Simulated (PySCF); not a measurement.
Run report: C₆H₇NO₂, saddle-point search (part 1 of 2)

- system: C₆H₇NO₂, SMILES CC(=O)C1=C(NC=O)C1
- method: B3LYP-D3(BJ)/def2-SVP saddle search from the GFN2-xTB point and Hessian, gas phase (PySCF 2.14.0)

The run did not end well.

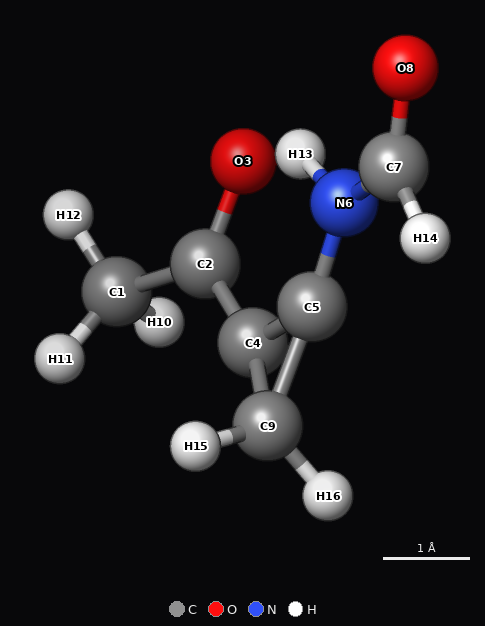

*The input geometry (ball-and-stick view, seen at a tilt; atoms are numbered from 1 in the order of the input).*

The input:
```
{"job": {"xc": "B3LYP", "basis": "def2-SVP", "kind": "refine"}, "charge": 0, "multiplicity": 1}
C     -2.396501     1.093554     0.840882
C     -1.007031     0.832637     0.357860
O     -0.051890     1.620051     0.686064
C     -0.643405    -0.226201    -0.455522
C      0.670100    -0.572973    -0.593713
N      1.726533     0.063910    -0.167456
C      3.025799    -0.362946    -0.203790
O      3.923225     0.175457     0.381699
C     -0.320590    -1.621555    -0.941611
H     -2.933721     1.664525     0.083904
H     -2.926661     0.159111     1.003783
H     -2.366009     1.680414     1.755035
H      1.062815     1.060374     0.381223
H      3.183179    -1.249260    -0.857920
H     -0.458307    -2.472333    -0.282320
H     -0.487537    -1.844765    -1.988117
```

The first line tells a small driver script what to run in PySCF; the rest is the geometry in Å.

Run on 1 CPU thread, shared host.

Launched with:
```bash
OMP_NUM_THREADS=1 python <driver script> task.json out
```

Log:
```
step      E/eV     max force
  0    -11908.68279   1.7194
  1    -11908.76506   0.7917
  2    -11908.79059   0.2567
  3    -11908.79395   0.1653
  4    -11908.79304   0.3327
  5    -11908.79640   0.0604
  6    -11908.79704   0.0553
  7    -11908.79696   0.1745
  8    -11908.79771   0.0457
  9    -11908.79825   0.0552
 10    -11908.79840   0.0817
 11    -11908.79847   0.1325
 12    -11908.79857   0.1215
 13    -11908.79894   0.1343
 14    -11908.79920   0.1325
 15    -11908.79955   0.1386
 16    -11908.79983   0.1483
 17    -11908.79989   0.1727
 18    -11908.79742   0.2182
 19    -11908.79876   0.2230
 20    -11908.79622   0.2947
 21    -11908.79170   0.6021
 22    -11908.79997   0.0845
 23    -11908.80040   0.0298
 24    -11908.80044   0.0253
```

Trajectory as extended XYZ (Å, eV, eV/Å), 25 frames, from step=0 to step=24:
```
16
Properties=species:S:1:pos:R:3:forces:R:3 step=0 energy=-11908.68279
C    -2.3965    1.0936    0.8409    0.4030   0.0740   0.0390
C    -1.0070    0.8326    0.3579   -0.0190   0.4650   0.3900
O    -0.0519    1.6201    0.6861    0.1180   0.0820   0.2220
C    -0.6434   -0.2262   -0.4555    1.2510  -0.8440  -0.8240
C     0.6701   -0.5730   -0.5937   -1.3150   0.2190  -0.2450
N     1.7265    0.0639   -0.1675   -0.5490   1.1910   0.6670
C     3.0258   -0.3629   -0.2038    0.3170  -0.3640  -0.2070
O     3.9232    0.1755    0.3817    0.4350   0.2620   0.2600
C    -0.3206   -1.6216   -0.9416   -0.2030   0.0780   0.2040
H    -2.9337    1.6645    0.0839   -0.2570   0.2250  -0.3050
H    -2.9267    0.1591    1.0038   -0.2520  -0.3660   0.0360
H    -2.3660    1.6804    1.7550   -0.0210   0.2310   0.3480
H     1.0628    1.0604    0.3812    0.1570  -0.2480  -0.2180
H     3.1832   -1.2493   -0.8579    0.0010  -0.2590  -0.1020
H    -0.4583   -2.4723   -0.2823    0.0080  -0.5490   0.2790
H    -0.4875   -1.8448   -1.9881   -0.0750  -0.1980  -0.5410
16
Properties=species:S:1:pos:R:3:forces:R:3 step=1 energy=-11908.76506
C    -2.3868    1.0840    0.8542    0.1430   0.0280   0.0370
C    -1.0047    0.8331    0.3443    0.0270   0.2590   0.1850
O    -0.0543    1.6253    0.6862    0.0340  -0.0260   0.0750
C    -0.6410   -0.2032   -0.5179    0.5840  -0.3320  -0.4190
C     0.6701   -0.5310   -0.6420   -0.6790   0.0760  -0.1650
N     1.7192    0.1163   -0.1943   -0.1330   0.5020   0.2870
C     3.0106   -0.3753   -0.1912    0.1030  -0.1700  -0.0890
O     3.9262    0.1498    0.3831    0.1870   0.1050   0.1020
C    -0.3046   -1.6192   -0.9449   -0.0880  -0.0290   0.0950
H    -2.9278    1.7032    0.1257   -0.0950   0.0850  -0.1030
H    -2.9363    0.1450    0.9719   -0.1080  -0.1410   0.0010
H    -2.3456    1.6294    1.8014   -0.0070   0.0790   0.1420
H     1.0262    1.1050    0.3583    0.0740  -0.0760  -0.0660
H     3.1319   -1.3091   -0.7963   -0.0300  -0.0640  -0.0020
H    -0.4129   -2.4581   -0.2499    0.0180  -0.2150   0.1290
H    -0.4702   -1.8952   -1.9886   -0.0290  -0.0820  -0.2080
16
Properties=species:S:1:pos:R:3:forces:R:3 step=2 energy=-11908.79059
C    -2.3752    1.0645    0.8693    0.1420   0.0120  -0.0140
C    -0.9984    0.8427    0.3252    0.0200   0.0970  -0.0140
O    -0.0525    1.6286    0.6904   -0.0340  -0.0370   0.0370
C    -0.6411   -0.1542   -0.6050    0.1800  -0.1470  -0.0640
C     0.6677   -0.4838   -0.7034   -0.2480  -0.0120  -0.0650
N     1.7150    0.1523   -0.2212    0.0410   0.1510   0.1250
C     2.9925   -0.3939   -0.1710   -0.0050  -0.0750  -0.0700
O     3.9204    0.1113    0.4048    0.0000   0.0260   0.0370
C    -0.2978   -1.6006   -0.9552   -0.0160   0.0320   0.0160
H    -2.9462    1.6658    0.1457   -0.0590   0.0460  -0.0640
H    -2.9073    0.1157    1.0019   -0.0590  -0.1230  -0.0020
H    -2.3277    1.6181    1.8129    0.0110   0.0420   0.0980
H     1.0143    1.1344    0.3513    0.0620  -0.0710  -0.0830
H     3.0856   -1.3560   -0.7426   -0.0400   0.0440   0.0400
H    -0.3905   -2.4101   -0.2137    0.0070   0.0040  -0.0010
H    -0.4588   -1.9348   -1.9893   -0.0030   0.0100   0.0250
16
Properties=species:S:1:pos:R:3:forces:R:3 step=3 energy=-11908.79395
C    -2.3573    1.0445    0.8779   -0.0280   0.0310  -0.0100
C    -0.9916    0.8604    0.2880   -0.0710   0.0180   0.0680
O    -0.0484    1.6506    0.6489   -0.0200   0.0610   0.0260
C    -0.6420   -0.1250   -0.6583    0.0300  -0.1540  -0.0520
C     0.6661   -0.4587   -0.7455   -0.0270  -0.0640   0.0490
N     1.7123    0.1716   -0.2493    0.0970   0.0130  -0.0240
C     2.9755   -0.4070   -0.1507   -0.0670   0.0740   0.0280
O     3.8951    0.0790    0.4555   -0.0420   0.0110   0.0000
C    -0.2975   -1.5890   -0.9486   -0.0120   0.1050   0.0140
H    -2.9535    1.6865    0.1992    0.0700  -0.0910   0.0990
H    -2.8800    0.0771    0.9632    0.0320   0.0970  -0.0120
H    -2.2941    1.5446    1.8587    0.0140  -0.0760  -0.1360
H     1.0010    1.1680    0.3086    0.0300  -0.0210  -0.0100
H     3.0620   -1.3728   -0.7074   -0.0130  -0.0680  -0.0330
H    -0.3846   -2.3676   -0.1716    0.0040   0.0540  -0.0530
H    -0.4631   -1.9621   -1.9687    0.0030   0.0090   0.0460
16
Properties=species:S:1:pos:R:3:forces:R:3 step=4 energy=-11908.79304
C    -2.3490    1.0285    0.8851    0.0170   0.0270  -0.0140
C    -0.9893    0.8667    0.2779   -0.0720  -0.0380   0.0170
O    -0.0516    1.6690    0.6276    0.0720   0.0560   0.0050
C    -0.6404   -0.1154   -0.6704   -0.0110  -0.0430  -0.0420
C     0.6686   -0.4461   -0.7583   -0.0340   0.0410   0.0110
N     1.7149    0.1945   -0.2784    0.2050  -0.1830  -0.0410
C     2.9633   -0.4161   -0.1376   -0.1200  -0.1240  -0.0820
O     3.8863    0.0819    0.4508    0.0390  -0.0080   0.0080
C    -0.2942   -1.5750   -0.9538   -0.0120   0.0570   0.0560
H    -2.9557    1.6789    0.2280    0.0310  -0.0400   0.0570
H    -2.8636    0.0576    0.9561    0.0120   0.0490  -0.0040
H    -2.2767    1.5077    1.8733    0.0030  -0.0350  -0.0690
H     0.9979    1.1985    0.2759   -0.0500   0.0030   0.0350
H     3.0311   -1.4317   -0.6328   -0.0720   0.3080   0.1030
H    -0.3787   -2.3471   -0.1747   -0.0060  -0.0370   0.0160
H    -0.4628   -1.9518   -1.9687   -0.0010  -0.0320  -0.0550
16
Properties=species:S:1:pos:R:3:forces:R:3 step=5 energy=-11908.79640
C    -2.3527    1.0399    0.8795    0.0270  -0.0040  -0.0210
C    -0.9904    0.8593    0.2887   -0.0180   0.0000  -0.0090
O    -0.0492    1.6556    0.6455   -0.0030   0.0010  -0.0020
C    -0.6410   -0.1267   -0.6567    0.0060  -0.0040  -0.0040
C     0.6671   -0.4588   -0.7439   -0.0060   0.0130  -0.0060
N     1.7134    0.1777   -0.2571    0.0590  -0.0100  -0.0080
C     2.9707   -0.4080   -0.1467   -0.0220   0.0080   0.0100
O     3.8895    0.0791    0.4595   -0.0130   0.0020  -0.0060
C    -0.2980   -1.5837   -0.9526   -0.0060   0.0070   0.0090
H    -2.9541    1.6675    0.2004   -0.0100   0.0180  -0.0040
H    -2.8713    0.0759    0.9782   -0.0050  -0.0240  -0.0010
H    -2.2846    1.5485    1.8494    0.0000   0.0100   0.0320
H     0.9987    1.1759    0.3013    0.0020   0.0030   0.0090
H     3.0519   -1.3843   -0.6912   -0.0070   0.0010   0.0010
H    -0.3867   -2.3644   -0.1817   -0.0030  -0.0150   0.0110
H    -0.4631   -1.9533   -1.9724    0.0000  -0.0050  -0.0120
16
Properties=species:S:1:pos:R:3:forces:R:3 step=6 energy=-11908.79704
C    -2.3496    1.0367    0.8801   -0.0260   0.0170   0.0200
C    -0.9904    0.8612    0.2819   -0.0020   0.0170  -0.0040
O    -0.0506    1.6612    0.6332    0.0060   0.0000   0.0090
C    -0.6417   -0.1256   -0.6630    0.0040  -0.0190  -0.0010
C     0.6665   -0.4578   -0.7472    0.0090  -0.0040  -0.0070
N     1.7133    0.1797   -0.2623   -0.0410   0.0320  -0.0010
C     2.9669   -0.4072   -0.1425    0.0030   0.0030  -0.0060
O     3.8863    0.0862    0.4571    0.0210   0.0040   0.0190
C    -0.2983   -1.5848   -0.9497   -0.0010   0.0060  -0.0120
H    -2.9472    1.6902    0.2194    0.0160  -0.0190   0.0320
H    -2.8750    0.0726    0.9532    0.0050   0.0250  -0.0020
H    -2.2759    1.5196    1.8656   -0.0030  -0.0290  -0.0470
H     0.9998    1.1803    0.2924    0.0000  -0.0050  -0.0110
H     3.0445   -1.3898   -0.6741    0.0100  -0.0290  -0.0080
H    -0.3868   -2.3628   -0.1756   -0.0030  -0.0010   0.0070
H    -0.4618   -1.9595   -1.9687    0.0010   0.0030   0.0110
16
Properties=species:S:1:pos:R:3:forces:R:3 step=7 energy=-11908.79696
C    -2.3415    1.0240    0.8856   -0.0350   0.0320  -0.0150
C    -0.9889    0.8666    0.2660    0.0080   0.0200   0.0110
O    -0.0527    1.6765    0.6044   -0.0260  -0.0150  -0.0140
C    -0.6436   -0.1188   -0.6828   -0.0110  -0.0130  -0.0050
C     0.6660   -0.4464   -0.7703   -0.0310  -0.0410  -0.0090
N     1.7120    0.1992   -0.2951    0.1210  -0.0190   0.0650
C     2.9560   -0.4083   -0.1319    0.0450   0.1080   0.0840
O     3.8703    0.0718    0.4892   -0.1560  -0.0050  -0.0780
C    -0.2964   -1.5826   -0.9426    0.0110  -0.0070   0.0160
H    -2.9325    1.7267    0.2684    0.0320  -0.0510   0.0580
H    -2.8807    0.0643    0.9064    0.0210   0.0550   0.0040
H    -2.2542    1.4508    1.8963   -0.0030  -0.0350  -0.0580
H     0.9987    1.1988    0.2545    0.0170  -0.0080   0.0050
H     3.0305   -1.3987   -0.6442   -0.0070  -0.0740  -0.0540
H    -0.3764   -2.3463   -0.1507    0.0040   0.0440  -0.0430
H    -0.4666   -1.9777   -1.9533    0.0100   0.0090   0.0330
16
Properties=species:S:1:pos:R:3:forces:R:3 step=8 energy=-11908.79771
C    -2.3465    1.0327    0.8814    0.0020   0.0070  -0.0050
C    -0.9898    0.8631    0.2752   -0.0070   0.0010   0.0040
O    -0.0509    1.6657    0.6231   -0.0020   0.0020  -0.0010
C    -0.6423   -0.1240   -0.6701    0.0080  -0.0030  -0.0030
C     0.6664   -0.4557   -0.7540    0.0020   0.0070   0.0030
N     1.7127    0.1845   -0.2712   -0.0380   0.0080  -0.0140
C     2.9633   -0.4068   -0.1387   -0.0090  -0.0320  -0.0180
O     3.8797    0.0884    0.4634    0.0400   0.0070   0.0210
C    -0.2978   -1.5844   -0.9476   -0.0030   0.0020   0.0000
H    -2.9411    1.7061    0.2400    0.0000   0.0020   0.0090
H    -2.8784    0.0720    0.9339   -0.0030  -0.0020  -0.0020
H    -2.2665    1.4917    1.8764    0.0010  -0.0070  -0.0040
H     0.9985    1.1860    0.2800    0.0040   0.0000  -0.0010
H     3.0405   -1.3965   -0.6602    0.0050   0.0150   0.0070
H    -0.3857   -2.3570   -0.1680    0.0000  -0.0040   0.0050
H    -0.4621   -1.9656   -1.9636   -0.0010  -0.0030  -0.0010
16
Properties=species:S:1:pos:R:3:forces:R:3 step=9 energy=-11908.79825
C    -2.3432    1.0281    0.8820   -0.0220   0.0200   0.0120
C    -0.9902    0.8654    0.2658    0.0010   0.0140  -0.0110
O    -0.0532    1.6739    0.6056   -0.0010   0.0010   0.0090
C    -0.6435   -0.1221   -0.6794    0.0000  -0.0180   0.0030
C     0.6659   -0.4532   -0.7613   -0.0090  -0.0010  -0.0100
N     1.7115    0.1898   -0.2822    0.0380   0.0030   0.0210
C     2.9595   -0.4072   -0.1343    0.0110   0.0480   0.0250
O     3.8722    0.0816    0.4803   -0.0400  -0.0040  -0.0190
C    -0.2973   -1.5853   -0.9418   -0.0020   0.0050  -0.0050
H    -2.9340    1.7317    0.2677    0.0260  -0.0250   0.0300
H    -2.8849    0.0710    0.9047    0.0070   0.0230  -0.0020
H    -2.2538    1.4530    1.8927   -0.0060  -0.0200  -0.0380
H     0.9971    1.1946    0.2643   -0.0080  -0.0040  -0.0020
H     3.0391   -1.3940   -0.6563    0.0030  -0.0400  -0.0190
H    -0.3827   -2.3500   -0.1542   -0.0010  -0.0010   0.0040
H    -0.4626   -1.9772   -1.9537    0.0010   0.0010   0.0040
16
Properties=species:S:1:pos:R:3:forces:R:3 step=10 energy=-11908.79840
C    -2.3389    1.0239    0.8827   -0.0370   0.0180   0.0010
C    -0.9896    0.8682    0.2563   -0.0140  -0.0040   0.0180
O    -0.0540    1.6795    0.5928    0.0020  -0.0050  -0.0070
C    -0.6444   -0.1207   -0.6884    0.0050   0.0060  -0.0010
C     0.6652   -0.4521   -0.7681    0.0150   0.0000   0.0170
N     1.7105    0.1918   -0.2879   -0.0600   0.0010  -0.0320
C     2.9554   -0.4052   -0.1296   -0.0180  -0.0700  -0.0380
O     3.8643    0.0923    0.4814    0.0640   0.0100   0.0280
C    -0.2980   -1.5857   -0.9391   -0.0020  -0.0060   0.0060
H    -2.9227    1.7569    0.2957    0.0280  -0.0400   0.0410
H    -2.8907    0.0716    0.8743    0.0160   0.0500   0.0020
H    -2.2414    1.4135    1.9076   -0.0060  -0.0260  -0.0580
H     0.9954    1.1989    0.2518    0.0070   0.0050   0.0050
H     3.0353   -1.4033   -0.6379    0.0010   0.0560   0.0220
H    -0.3834   -2.3434   -0.1442    0.0010   0.0020  -0.0080
H    -0.4629   -1.9863   -1.9476   -0.0010   0.0020   0.0040
16
Properties=species:S:1:pos:R:3:forces:R:3 step=11 energy=-11908.79847
C    -2.3375    1.0205    0.8829   -0.0380   0.0180   0.0060
C    -0.9907    0.8669    0.2519    0.0160   0.0120  -0.0310
O    -0.0570    1.6850    0.5778   -0.0070   0.0030   0.0150
C    -0.6459   -0.1229   -0.6917   -0.0070  -0.0210   0.0090
C     0.6647   -0.4519   -0.7726   -0.0330  -0.0010  -0.0200
N     1.7085    0.1989   -0.3016    0.1200  -0.0290   0.0480
C     2.9526   -0.4041   -0.1278    0.0200   0.1030   0.0470
O     3.8577    0.0843    0.4992   -0.0910  -0.0150  -0.0530
C    -0.2966   -1.5893   -0.9312    0.0050   0.0160   0.0040
H    -2.9060    1.7861    0.3232    0.0230  -0.0380   0.0440
H    -2.9064    0.0794    0.8402    0.0250   0.0530   0.0080
H    -2.2329    1.3725    1.9206   -0.0160  -0.0220  -0.0520
H     0.9944    1.2073    0.2360   -0.0130  -0.0130   0.0030
H     3.0369   -1.3946   -0.6406   -0.0060  -0.0530  -0.0270
H    -0.3770   -2.3409   -0.1308   -0.0010  -0.0080   0.0070
H    -0.4649   -1.9973   -1.9356    0.0040  -0.0050  -0.0090
16
Properties=species:S:1:pos:R:3:forces:R:3 step=12 energy=-11908.79857
C    -2.3349    1.0192    0.8814   -0.0510   0.0770   0.0020
C    -0.9913    0.8700    0.2403   -0.0370   0.0040   0.0450
O    -0.0590    1.6895    0.5653    0.0100  -0.0050  -0.0080
C    -0.6469   -0.1237   -0.6991    0.0240  -0.0050  -0.0100
C     0.6641   -0.4528   -0.7752    0.0200  -0.0040   0.0220
N     1.7079    0.1960   -0.2985   -0.1080   0.0340  -0.0440
C     2.9498   -0.4007   -0.1250   -0.0090  -0.1040  -0.0410
O     3.8524    0.0973    0.4943    0.0830   0.0240   0.0350
C    -0.2956   -1.5915   -0.9280   -0.0060  -0.0120  -0.0040
H    -2.8964    1.8152    0.3546    0.0530  -0.0860   0.0650
H    -2.9153    0.0877    0.8088    0.0120   0.0440   0.0050
H    -2.2218    1.3320    1.9325   -0.0110  -0.0310  -0.1010
H     0.9917    1.2075    0.2292    0.0090   0.0080   0.0090
H     3.0325   -1.4004   -0.6290    0.0120   0.0480   0.0210
H    -0.3771   -2.3369   -0.1214   -0.0010   0.0000  -0.0070
H    -0.4600   -2.0083   -1.9302   -0.0010   0.0090   0.0110
16
Properties=species:S:1:pos:R:3:forces:R:3 step=13 energy=-11908.79894
C    -2.3343    1.0179    0.8817   -0.0440  -0.0530  -0.0150
C    -0.9921    0.8677    0.2413    0.0360  -0.0020  -0.0470
O    -0.0603    1.6913    0.5588   -0.0080  -0.0010   0.0160
C    -0.6474   -0.1263   -0.6986   -0.0290  -0.0010   0.0230
C     0.6637   -0.4538   -0.7777   -0.0160   0.0080  -0.0110
N     1.7065    0.2030   -0.3125    0.1080  -0.0690   0.0400
C     2.9489   -0.4001   -0.1241   -0.0100   0.0940   0.0050
O     3.8500    0.1002    0.4981   -0.0380  -0.0210  -0.0250
C    -0.2959   -1.5944   -0.9232    0.0060   0.0130   0.0100
H    -2.8795    1.8331    0.3753   -0.0080   0.0070   0.0140
H    -2.9294    0.0972    0.7824    0.0410   0.0660   0.0200
H    -2.2199    1.3020    1.9381   -0.0110  -0.0080  -0.0120
H     0.9917    1.2130    0.2189   -0.0120  -0.0080  -0.0020
H     3.0359   -1.4004   -0.6206   -0.0170  -0.0100  -0.0060
H    -0.3748   -2.3375   -0.1148    0.0010  -0.0100   0.0060
H    -0.4633   -2.0130   -1.9232   -0.0010  -0.0080  -0.0150
```

Timing: the PySCF run behind this (16 atoms in its input) lasted 13 min of wall time on one thread of Arm Neoverse N1, with a peak memory of 0.65 GiB. The machine was shared, so the time is rough.
